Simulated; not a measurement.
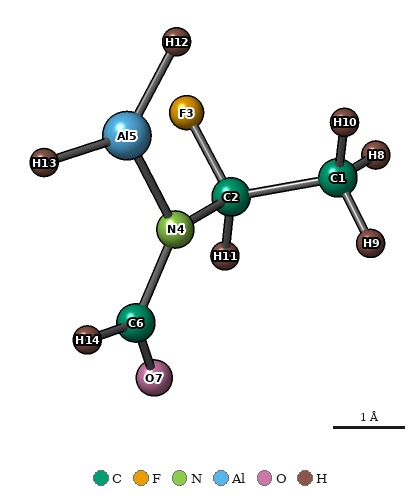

Figure 1. The structure as given in the input (ball-and-stick view, seen at an oblique angle; atoms are numbered from 1 in the order of the input). Sticks mark near contacts. Bond lengths as drawn: Al–H 1.51 Å, Al–N 1.80 Å, C–C 1.57 Å, C–F 1.42 Å, C–H 1.11 to 1.13 Å, C–N 1.45 to 1.51 Å and C–O 1.27 Å.

# Molecular dynamics, with input and output: C₃H₇AlFNO (part 1 of 5)

System: C₃H₇AlFNO.
Method: RKS PBE/STO-3G.

It belongs to a series of runs on one base structure; here: dynamics from the highest image of the converged band. Figures and captions count atoms from 1; the log counts them from 0 in places.

### Log
```
Engine: dft, aarch64-unknown-linux-gnu
Functional definition: PBE
  parameter kappa = 0.804
  parameter beta = 0.06672455060314922
  exchange = pbe_x(kappa = kappa, mu = beta*pi^2/3)
  correlation = pbe_c(beta = beta)
690 factors; integrals over basis functions are off by at most 1.5e-5 eV
mean field evaluation 1: about -15852.3732 eV, gradient 3.7e1 eV
mean field evaluation 2: about -15831.4198 eV, gradient 9.5e1 eV
mean field evaluation 4: about -15856.2092 eV, gradient 1.1e1 eV
mean field evaluation 8: about -15856.3642 eV, gradient 3.1e-1 eV
mean field evaluation 16: about -15856.3646 eV, gradient 1.7e-5 eV
mean field -15856.36461954 eV, -582.7106519380 hartree, gradient 1.7e-5 eV, S^2 0.000000; 0 other end points of the search recorded, 0 dependent functions left out
the calculation of the forces begins
reference -15856.36464403 eV, -582.7106528382 hartree; 31, 31 occupied and 15, 15 virtual orbitals, 690 factors
md step     0: t =     0.00 fs  T =   100.0 K  F+E_penalty+E_count = -15856.36461954 eV  E_kin = 0.155112 eV  conserved = -15856.20950754 eV  (26 SCF iters)
these checks for a lower state are left out or cut short: starts, cluster_reference, orbital_swaps, neighbouring_geometries, increment
690 factors; integrals over basis functions are off by at most 1.5e-5 eV
mean field -15856.36251572 eV, -582.7105746241 hartree, gradient 1.3e-5 eV, S^2 0.000000; 0 other end points of the search recorded, 0 dependent functions left out
the calculation of the forces begins
reference -15856.36254021 eV, -582.7105755243 hartree; 31, 31 occupied and 15, 15 virtual orbitals, 690 factors
md step     1: t =     0.50 fs  T =    98.7 K  F+E_penalty+E_count = -15856.36251572 eV  E_kin = 0.153030 eV  conserved = -15856.20948600 eV  (23 SCF iters)
[... from here on the SCF iterations and repeated set-up lines of each step are left out, up to the last step ...]
md step     2: t =     1.00 fs  T =    94.8 K  F+E_penalty+E_count = -15856.35651836 eV  E_kin = 0.147093 eV  conserved = -15856.20942561 eV  (23 SCF iters)
md step     3: t =     1.50 fs  T =    89.1 K  F+E_penalty+E_count = -15856.34758168 eV  E_kin = 0.138238 eV  conserved = -15856.20934373 eV  (23 SCF iters)
md step     4: t =     2.00 fs  T =    82.4 K  F+E_penalty+E_count = -15856.33700347 eV  E_kin = 0.127743 eV  conserved = -15856.20926080 eV  (23 SCF iters)
md step     5: t =     2.50 fs  T =    75.4 K  F+E_penalty+E_count = -15856.32610084 eV  E_kin = 0.116906 eV  conserved = -15856.20919498 eV  (23 SCF iters)
md step     6: t =     3.00 fs  T =    68.8 K  F+E_penalty+E_count = -15856.31592112 eV  E_kin = 0.106763 eV  conserved = -15856.20915802 eV  (23 SCF iters)
md step     7: t =     3.50 fs  T =    63.1 K  F+E_penalty+E_count = -15856.30705606 eV  E_kin = 0.097903 eV  conserved = -15856.20915279 eV  (23 SCF iters)
md step     8: t =     4.00 fs  T =    58.3 K  F+E_penalty+E_count = -15856.29959672 eV  E_kin = 0.090423 eV  conserved = -15856.20917367 eV  (23 SCF iters)
md step     9: t =     4.50 fs  T =    54.2 K  F+E_penalty+E_count = -15856.29322817 eV  E_kin = 0.084021 eV  conserved = -15856.20920694 eV  (22 SCF iters)
md step    10: t =     5.00 fs  T =    50.4 K  F+E_penalty+E_count = -15856.28743719 eV  E_kin = 0.078200 eV  conserved = -15856.20923704 eV  (22 SCF iters)
md step    11: t =     5.50 fs  T =    46.7 K  F+E_penalty+E_count = -15856.28176174 eV  E_kin = 0.072511 eV  conserved = -15856.20925041 eV  (22 SCF iters)
md step    12: t =     6.00 fs  T =    43.0 K  F+E_penalty+E_count = -15856.27600404 eV  E_kin = 0.066764 eV  conserved = -15856.20924054 eV  (22 SCF iters)
md step    13: t =     6.50 fs  T =    39.4 K  F+E_penalty+E_count = -15856.27032695 eV  E_kin = 0.061115 eV  conserved = -15856.20921158 eV  (22 SCF iters)
md step    14: t =     7.00 fs  T =    36.1 K  F+E_penalty+E_count = -15856.26519020 eV  E_kin = 0.056014 eV  conserved = -15856.20917616 eV  (23 SCF iters)
md step    15: t =     7.50 fs  T =    33.5 K  F+E_penalty+E_count = -15856.26115306 eV  E_kin = 0.052003 eV  conserved = -15856.20914976 eV  (23 SCF iters)
md step    16: t =     8.00 fs  T =    31.9 K  F+E_penalty+E_count = -15856.25863356 eV  E_kin = 0.049490 eV  conserved = -15856.20914336 eV  (23 SCF iters)
md step    17: t =     8.50 fs  T =    31.3 K  F+E_penalty+E_count = -15856.25773879 eV  E_kin = 0.048581 eV  conserved = -15856.20915823 eV  (23 SCF iters)
md step    18: t =     9.00 fs  T =    31.6 K  F+E_penalty+E_count = -15856.25824435 eV  E_kin = 0.049058 eV  conserved = -15856.20918605 eV  (22 SCF iters)
md step    19: t =     9.50 fs  T =    32.6 K  F+E_penalty+E_count = -15856.25971875 eV  E_kin = 0.050504 eV  conserved = -15856.20921450 eV  (21 SCF iters)
md step    20: t =    10.00 fs  T =    33.8 K  F+E_penalty+E_count = -15856.26171366 eV  E_kin = 0.052480 eV  conserved = -15856.20923317 eV  (22 SCF iters)
md step    21: t =    10.50 fs  T =    35.3 K  F+E_penalty+E_count = -15856.26392424 eV  E_kin = 0.054685 eV  conserved = -15856.20923891 eV  (22 SCF iters)
md step    22: t =    11.00 fs  T =    36.8 K  F+E_penalty+E_count = -15856.26625007 eV  E_kin = 0.057016 eV  conserved = -15856.20923422 eV  (27 SCF iters)
md step    23: t =    11.50 fs  T =    38.4 K  F+E_penalty+E_count = -15856.26875602 eV  E_kin = 0.059530 eV  conserved = -15856.20922599 eV  (22 SCF iters)
md step    24: t =    12.00 fs  T =    40.2 K  F+E_penalty+E_count = -15856.27156489 eV  E_kin = 0.062344 eV  conserved = -15856.20922114 eV  (22 SCF iters)
md step    25: t =    12.50 fs  T =    42.2 K  F+E_penalty+E_count = -15856.27473972 eV  E_kin = 0.065513 eV  conserved = -15856.20922629 eV  (22 SCF iters)
md step    26: t =    13.00 fs  T =    44.5 K  F+E_penalty+E_count = -15856.27819179 eV  E_kin = 0.068949 eV  conserved = -15856.20924276 eV  (22 SCF iters)
md step    27: t =    13.50 fs  T =    46.7 K  F+E_penalty+E_count = -15856.28165331 eV  E_kin = 0.072385 eV  conserved = -15856.20926791 eV  (22 SCF iters)
md step    28: t =    14.00 fs  T =    48.6 K  F+E_penalty+E_count = -15856.28471824 eV  E_kin = 0.075423 eV  conserved = -15856.20929520 eV  (22 SCF iters)
md step    29: t =    14.50 fs  T =    50.1 K  F+E_penalty+E_count = -15856.28694890 eV  E_kin = 0.077634 eV  conserved = -15856.20931534 eV  (22 SCF iters)
md step    30: t =    15.00 fs  T =    50.7 K  F+E_penalty+E_count = -15856.28802522 eV  E_kin = 0.078707 eV  conserved = -15856.20931846 eV  (22 SCF iters)
md step    31: t =    15.50 fs  T =    50.7 K  F+E_penalty+E_count = -15856.28789574 eV  E_kin = 0.078597 eV  conserved = -15856.20929876 eV  (22 SCF iters)
md step    32: t =    16.00 fs  T =    50.0 K  F+E_penalty+E_count = -15856.28686819 eV  E_kin = 0.077611 eV  conserved = -15856.20925756 eV  (22 SCF iters)
md step    33: t =    16.50 fs  T =    49.2 K  F+E_penalty+E_count = -15856.28558509 eV  E_kin = 0.076380 eV  conserved = -15856.20920476 eV  (22 SCF iters)
md step    34: t =    17.00 fs  T =    48.8 K  F+E_penalty+E_count = -15856.28486123 eV  E_kin = 0.075703 eV  conserved = -15856.20915843 eV  (22 SCF iters)
md step    35: t =    17.50 fs  T =    49.2 K  F+E_penalty+E_count = -15856.28541174 eV  E_kin = 0.076276 eV  conserved = -15856.20913622 eV  (22 SCF iters)
md step    36: t =    18.00 fs  T =    50.6 K  F+E_penalty+E_count = -15856.28757497 eV  E_kin = 0.078426 eV  conserved = -15856.20914907 eV  (22 SCF iters)
md step    37: t =    18.50 fs  T =    52.8 K  F+E_penalty+E_count = -15856.29114360 eV  E_kin = 0.081948 eV  conserved = -15856.20919580 eV  (22 SCF iters)
md step    38: t =    19.00 fs  T =    55.5 K  F+E_penalty+E_count = -15856.29538602 eV  E_kin = 0.086124 eV  conserved = -15856.20926242 eV  (22 SCF iters)
md step    39: t =    19.50 fs  T =    58.0 K  F+E_penalty+E_count = -15856.29925852 eV  E_kin = 0.089930 eV  conserved = -15856.20932889 eV  (22 SCF iters)
md step    40: t =    20.00 fs  T =    59.5 K  F+E_penalty+E_count = -15856.30172069 eV  E_kin = 0.092345 eV  conserved = -15856.20937547 eV  (22 SCF iters)
md step    41: t =    20.50 fs  T =    59.7 K  F+E_penalty+E_count = -15856.30204149 eV  E_kin = 0.092651 eV  conserved = -15856.20939001 eV  (22 SCF iters)
md step    42: t =    21.00 fs  T =    58.4 K  F+E_penalty+E_count = -15856.29999461 eV  E_kin = 0.090625 eV  conserved = -15856.20936976 eV  (22 SCF iters)
md step    43: t =    21.50 fs  T =    55.8 K  F+E_penalty+E_count = -15856.29590143 eV  E_kin = 0.086580 eV  conserved = -15856.20932155 eV  (22 SCF iters)
md step    44: t =    22.00 fs  T =    52.4 K  F+E_penalty+E_count = -15856.29052484 eV  E_kin = 0.081266 eV  conserved = -15856.20925867 eV  (22 SCF iters)
md step    45: t =    22.50 fs  T =    48.8 K  F+E_penalty+E_count = -15856.28485835 eV  E_kin = 0.075661 eV  conserved = -15856.20919783 eV  (22 SCF iters)
md step    46: t =    23.00 fs  T =    45.6 K  F+E_penalty+E_count = -15856.27986711 eV  E_kin = 0.070714 eV  conserved = -15856.20915322 eV  (22 SCF iters)
md step    47: t =    23.50 fs  T =    43.3 K  F+E_penalty+E_count = -15856.27625421 eV  E_kin = 0.067119 eV  conserved = -15856.20913496 eV  (27 SCF iters)
md step    48: t =    24.00 fs  T =    42.0 K  F+E_penalty+E_count = -15856.27430603 eV  E_kin = 0.065161 eV  conserved = -15856.20914536 eV  (22 SCF iters)
md step    49: t =    24.50 fs  T =    41.7 K  F+E_penalty+E_count = -15856.27386273 eV  E_kin = 0.064685 eV  conserved = -15856.20917756 eV  (22 SCF iters)
md step    50: t =    25.00 fs  T =    42.0 K  F+E_penalty+E_count = -15856.27442447 eV  E_kin = 0.065206 eV  conserved = -15856.20921845 eV  (23 SCF iters)
md step    51: t =    25.50 fs  T =    42.6 K  F+E_penalty+E_count = -15856.27535632 eV  E_kin = 0.066103 eV  conserved = -15856.20925291 eV  (23 SCF iters)
md step    52: t =    26.00 fs  T =    43.1 K  F+E_penalty+E_count = -15856.27612083 eV  E_kin = 0.066851 eV  conserved = -15856.20926996 eV  (23 SCF iters)
md step    53: t =    26.50 fs  T =    43.3 K  F+E_penalty+E_count = -15856.27644883 eV  E_kin = 0.067182 eV  conserved = -15856.20926657 eV  (23 SCF iters)
md step    54: t =    27.00 fs  T =    43.3 K  F+E_penalty+E_count = -15856.27638465 eV  E_kin = 0.067136 eV  conserved = -15856.20924869 eV  (22 SCF iters)
md step    55: t =    27.50 fs  T =    43.2 K  F+E_penalty+E_count = -15856.27619593 eV  E_kin = 0.066969 eV  conserved = -15856.20922722 eV  (22 SCF iters)
md step    56: t =    28.00 fs  T =    43.2 K  F+E_penalty+E_count = -15856.27620564 eV  E_kin = 0.066993 eV  conserved = -15856.20921262 eV  (22 SCF iters)
md step    57: t =    28.50 fs  T =    43.5 K  F+E_penalty+E_count = -15856.27663389 eV  E_kin = 0.067425 eV  conserved = -15856.20920919 eV  (22 SCF iters)
md step    58: t =    29.00 fs  T =    44.0 K  F+E_penalty+E_count = -15856.27752693 eV  E_kin = 0.068311 eV  conserved = -15856.20921555 eV  (22 SCF iters)
md step    59: t =    29.50 fs  T =    44.8 K  F+E_penalty+E_count = -15856.27878496 eV  E_kin = 0.069560 eV  conserved = -15856.20922541 eV  (22 SCF iters)
md step    60: t =    30.00 fs  T =    45.8 K  F+E_penalty+E_count = -15856.28025680 eV  E_kin = 0.071025 eV  conserved = -15856.20923212 eV  (22 SCF iters)
md step    61: t =    30.50 fs  T =    46.8 K  F+E_penalty+E_count = -15856.28183770 eV  E_kin = 0.072605 eV  conserved = -15856.20923244 eV  (22 SCF iters)
md step    62: t =    31.00 fs  T =    47.9 K  F+E_penalty+E_count = -15856.28352114 eV  E_kin = 0.074294 eV  conserved = -15856.20922708 eV  (22 SCF iters)
md step    63: t =    31.50 fs  T =    49.1 K  F+E_penalty+E_count = -15856.28538950 eV  E_kin = 0.076170 eV  conserved = -15856.20921998 eV  (22 SCF iters)
md step    64: t =    32.00 fs  T =    50.5 K  F+E_penalty+E_count = -15856.28755413 eV  E_kin = 0.078338 eV  conserved = -15856.20921638 eV  (22 SCF iters)
md step    65: t =    32.50 fs  T =    52.1 K  F+E_penalty+E_count = -15856.29007265 eV  E_kin = 0.080852 eV  conserved = -15856.20922095 eV  (22 SCF iters)
md step    66: t =    33.00 fs  T =    53.9 K  F+E_penalty+E_count = -15856.29287488 eV  E_kin = 0.083639 eV  conserved = -15856.20923604 eV  (22 SCF iters)
md step    67: t =    33.50 fs  T =    55.7 K  F+E_penalty+E_count = -15856.29572722 eV  E_kin = 0.086466 eV  conserved = -15856.20926102 eV  (22 SCF iters)
md step    68: t =    34.00 fs  T =    57.4 K  F+E_penalty+E_count = -15856.29825181 eV  E_kin = 0.088963 eV  conserved = -15856.20928912 eV  (22 SCF iters)
md step    69: t =    34.50 fs  T =    58.5 K  F+E_penalty+E_count = -15856.30001601 eV  E_kin = 0.090704 eV  conserved = -15856.20931245 eV  (22 SCF iters)
md step    70: t =    35.00 fs  T =    58.9 K  F+E_penalty+E_count = -15856.30066250 eV  E_kin = 0.091340 eV  conserved = -15856.20932203 eV  (22 SCF iters)
md step    71: t =    35.50 fs  T =    58.5 K  F+E_penalty+E_count = -15856.30005028 eV  E_kin = 0.090739 eV  conserved = -15856.20931161 eV  (22 SCF iters)
md step    72: t =    36.00 fs  T =    57.4 K  F+E_penalty+E_count = -15856.29835056 eV  E_kin = 0.089069 eV  conserved = -15856.20928135 eV  (26 SCF iters)
md step    73: t =    36.50 fs  T =    56.0 K  F+E_penalty+E_count = -15856.29604626 eV  E_kin = 0.086809 eV  conserved = -15856.20923751 eV  (22 SCF iters)
md step    74: t =    37.00 fs  T =    54.6 K  F+E_penalty+E_count = -15856.29382190 eV  E_kin = 0.084629 eV  conserved = -15856.20919305 eV  (22 SCF iters)
md step    75: t =    37.50 fs  T =    53.6 K  F+E_penalty+E_count = -15856.29236381 eV  E_kin = 0.083201 eV  conserved = -15856.20916281 eV  (22 SCF iters)
md step    76: t =    38.00 fs  T =    53.5 K  F+E_penalty+E_count = -15856.29214125 eV  E_kin = 0.082985 eV  conserved = -15856.20915618 eV  (22 SCF iters)
md step    77: t =    38.50 fs  T =    54.2 K  F+E_penalty+E_count = -15856.29325578 eV  E_kin = 0.084081 eV  conserved = -15856.20917517 eV  (22 SCF iters)
md step    78: t =    39.00 fs  T =    55.6 K  F+E_penalty+E_count = -15856.29540910 eV  E_kin = 0.086196 eV  conserved = -15856.20921351 eV  (22 SCF iters)
md step    79: t =    39.50 fs  T =    57.2 K  F+E_penalty+E_count = -15856.29799756 eV  E_kin = 0.088738 eV  conserved = -15856.20925968 eV  (22 SCF iters)
md step    80: t =    40.00 fs  T =    58.7 K  F+E_penalty+E_count = -15856.30029115 eV  E_kin = 0.090990 eV  conserved = -15856.20930103 eV  (22 SCF iters)
md step    81: t =    40.50 fs  T =    59.5 K  F+E_penalty+E_count = -15856.30163435 eV  E_kin = 0.092308 eV  conserved = -15856.20932680 eV  (22 SCF iters)
md step    82: t =    41.00 fs  T =    59.5 K  F+E_penalty+E_count = -15856.30161482 eV  E_kin = 0.092283 eV  conserved = -15856.20933147 eV  (22 SCF iters)
md step    83: t =    41.50 fs  T =    58.6 K  F+E_penalty+E_count = -15856.30015750 eV  E_kin = 0.090844 eV  conserved = -15856.20931387 eV  (23 SCF iters)
md step    84: t =    42.00 fs  T =    56.9 K  F+E_penalty+E_count = -15856.29753496 eV  E_kin = 0.088256 eV  conserved = -15856.20927925 eV  (23 SCF iters)
md step    85: t =    42.50 fs  T =    54.8 K  F+E_penalty+E_count = -15856.29428902 eV  E_kin = 0.085052 eV  conserved = -15856.20923657 eV  (23 SCF iters)
md step    86: t =    43.00 fs  T =    52.8 K  F+E_penalty+E_count = -15856.29109048 eV  E_kin = 0.081894 eV  conserved = -15856.20919648 eV  (23 SCF iters)
md step    87: t =    43.50 fs  T =    51.2 K  F+E_penalty+E_count = -15856.28857163 eV  E_kin = 0.079403 eV  conserved = -15856.20916851 eV  (23 SCF iters)
md step    88: t =    44.00 fs  T =    50.3 K  F+E_penalty+E_count = -15856.28717580 eV  E_kin = 0.078017 eV  conserved = -15856.20915880 eV  (23 SCF iters)
md step    89: t =    44.50 fs  T =    50.2 K  F+E_penalty+E_count = -15856.28706235 eV  E_kin = 0.077894 eV  conserved = -15856.20916799 eV  (23 SCF iters)
md step    90: t =    45.00 fs  T =    50.9 K  F+E_penalty+E_count = -15856.28809199 eV  E_kin = 0.078900 eV  conserved = -15856.20919237 eV  (23 SCF iters)
md step    91: t =    45.50 fs  T =    52.0 K  F+E_penalty+E_count = -15856.28988758 eV  E_kin = 0.080663 eV  conserved = -15856.20922458 eV  (23 SCF iters)
md step    92: t =    46.00 fs  T =    53.3 K  F+E_penalty+E_count = -15856.29194809 eV  E_kin = 0.082692 eV  conserved = -15856.20925641 eV  (23 SCF iters)
md step    93: t =    46.50 fs  T =    54.5 K  F+E_penalty+E_count = -15856.29377549 eV  E_kin = 0.084494 eV  conserved = -15856.20928119 eV  (23 SCF iters)
md step    94: t =    47.00 fs  T =    55.2 K  F+E_penalty+E_count = -15856.29497858 eV  E_kin = 0.085682 eV  conserved = -15856.20929609 eV  (23 SCF iters)
md step    95: t =    47.50 fs  T =    55.5 K  F+E_penalty+E_count = -15856.29532846 eV  E_kin = 0.086029 eV  conserved = -15856.20929969 eV  (23 SCF iters)
md step    96: t =    48.00 fs  T =    55.1 K  F+E_penalty+E_count = -15856.29477343 eV  E_kin = 0.085480 eV  conserved = -15856.20929348 eV  (27 SCF iters)
md step    97: t =    48.50 fs  T =    54.2 K  F+E_penalty+E_count = -15856.29341798 eV  E_kin = 0.084138 eV  conserved = -15856.20927980 eV  (23 SCF iters)
md step    98: t =    49.00 fs  T =    53.0 K  F+E_penalty+E_count = -15856.29148459 eV  E_kin = 0.082223 eV  conserved = -15856.20926162 eV  (23 SCF iters)
md step    99: t =    49.50 fs  T =    51.6 K  F+E_penalty+E_count = -15856.28926474 eV  E_kin = 0.080022 eV  conserved = -15856.20924238 eV  (23 SCF iters)
md step   100: t =    50.00 fs  T =    50.2 K  F+E_penalty+E_count = -15856.28706414 eV  E_kin = 0.077839 eV  conserved = -15856.20922532 eV  (22 SCF iters)
md step   101: t =    50.50 fs  T =    49.0 K  F+E_penalty+E_count = -15856.28515194 eV  E_kin = 0.075939 eV  conserved = -15856.20921281 eV  (22 SCF iters)
md step   102: t =    51.00 fs  T =    48.0 K  F+E_penalty+E_count = -15856.28372487 eV  E_kin = 0.074519 eV  conserved = -15856.20920569 eV  (22 SCF iters)
md step   103: t =    51.50 fs  T =    47.5 K  F+E_penalty+E_count = -15856.28289520 eV  E_kin = 0.073691 eV  conserved = -15856.20920410 eV  (22 SCF iters)
md step   104: t =    52.00 fs  T =    47.4 K  F+E_penalty+E_count = -15856.28269558 eV  E_kin = 0.073490 eV  conserved = -15856.20920578 eV  (22 SCF iters)
md step   105: t =    52.50 fs  T =    47.6 K  F+E_penalty+E_count = -15856.28309835 eV  E_kin = 0.073888 eV  conserved = -15856.20921041 eV  (22 SCF iters)
md step   106: t =    53.00 fs  T =    48.2 K  F+E_penalty+E_count = -15856.28402624 eV  E_kin = 0.074808 eV  conserved = -15856.20921779 eV  (22 SCF iters)
md step   107: t =    53.50 fs  T =    49.1 K  F+E_penalty+E_count = -15856.28535825 eV  E_kin = 0.076130 eV  conserved = -15856.20922775 eV  (22 SCF iters)
md step   108: t =    54.00 fs  T =    50.1 K  F+E_penalty+E_count = -15856.28693344 eV  E_kin = 0.077694 eV  conserved = -15856.20923965 eV  (22 SCF iters)
md step   109: t =    54.50 fs  T =    51.1 K  F+E_penalty+E_count = -15856.28856187 eV  E_kin = 0.079310 eV  conserved = -15856.20925172 eV  (22 SCF iters)
md step   110: t =    55.00 fs  T =    52.1 K  F+E_penalty+E_count = -15856.29005104 eV  E_kin = 0.080789 eV  conserved = -15856.20926159 eV  (22 SCF iters)
md step   111: t =    55.50 fs  T =    52.9 K  F+E_penalty+E_count = -15856.29124555 eV  E_kin = 0.081979 eV  conserved = -15856.20926625 eV  (22 SCF iters)
md step   112: t =    56.00 fs  T =    53.4 K  F+E_penalty+E_count = -15856.29207294 eV  E_kin = 0.082809 eV  conserved = -15856.20926352 eV  (22 SCF iters)
md step   113: t =    56.50 fs  T =    53.7 K  F+E_penalty+E_count = -15856.29257913 eV  E_kin = 0.083326 eV  conserved = -15856.20925265 eV  (21 SCF iters)
md step   114: t =    57.00 fs  T =    54.0 K  F+E_penalty+E_count = -15856.29294002 eV  E_kin = 0.083705 eV  conserved = -15856.20923491 eV  (22 SCF iters)
md step   115: t =    57.50 fs  T =    54.3 K  F+E_penalty+E_count = -15856.29344009 eV  E_kin = 0.084226 eV  conserved = -15856.20921371 eV  (22 SCF iters)
md step   116: t =    58.00 fs  T =    54.9 K  F+E_penalty+E_count = -15856.29441617 eV  E_kin = 0.085221 eV  conserved = -15856.20919469 eV  (23 SCF iters)
md step   117: t =    58.50 fs  T =    56.1 K  F+E_penalty+E_count = -15856.29616956 eV  E_kin = 0.086986 eV  conserved = -15856.20918399 eV  (23 SCF iters)
md step   118: t =    59.00 fs  T =    57.8 K  F+E_penalty+E_count = -15856.29886306 eV  E_kin = 0.089675 eV  conserved = -15856.20918801 eV  (23 SCF iters)
md step   119: t =    59.50 fs  T =    60.1 K  F+E_penalty+E_count = -15856.30242418 eV  E_kin = 0.093214 eV  conserved = -15856.20921008 eV  (23 SCF iters)
```

Timing: the PBE/STO-3G dynamics run behind this (14 atoms in its input) took 12 min of wall time on one thread of Arm Neoverse V1, with a peak memory of 0.1 GiB. Launch command: `dft run input.yaml --threads 1 --pin off --max-ram 2048MiB --backend cpu --events-out ev --progress --plain --runs-dir out`. The host was shared, so the time is rough. The program was a development build.
